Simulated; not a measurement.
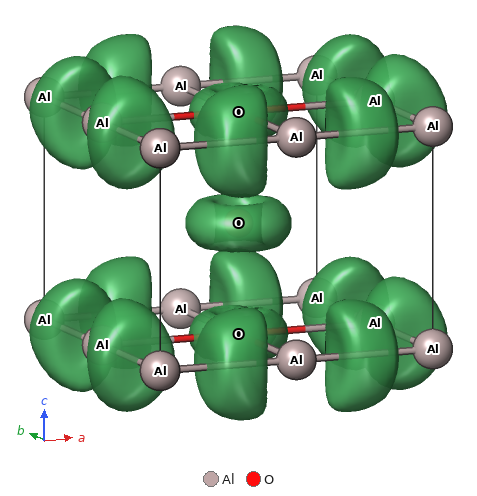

Al3O2. Isosurface of the ELF at 0.8 (green), seen slightly off an axis. Only the valence region is drawn (cores and ρ < 0.01 e/Å³ removed). Sticks mark near contacts.

Space group P4/mmm; a structure generated by program, which may or may not match a known phase; computed without spin polarisation.

Theory: DFT PBE, scalar-relativistic, plane waves, PAW.

Identify the bonds, lone pairs and shells in this picture.

The ELF exceeds this value in four regions between bonded Al–Al atoms and two regions wrapped around O (the valence shell of each), counted in one cell of 5 atoms. Regions shared between cells count once.

Values along some short contacts:
Al–O (2.40 Å): the ELF is about 0.40 at the midpoint. Al–Al (2.40 Å): the ELF peaks at about 1 between the atoms.

Time and hardware: the PBE cell relaxation behind this (5 atoms in its input) took 19 s of wall time on one thread of Intel Xeon 6975P-C (Granite Rapids), with a peak memory of 0.46 GiB. The host was shared, so the time is rough. The program was a development build.
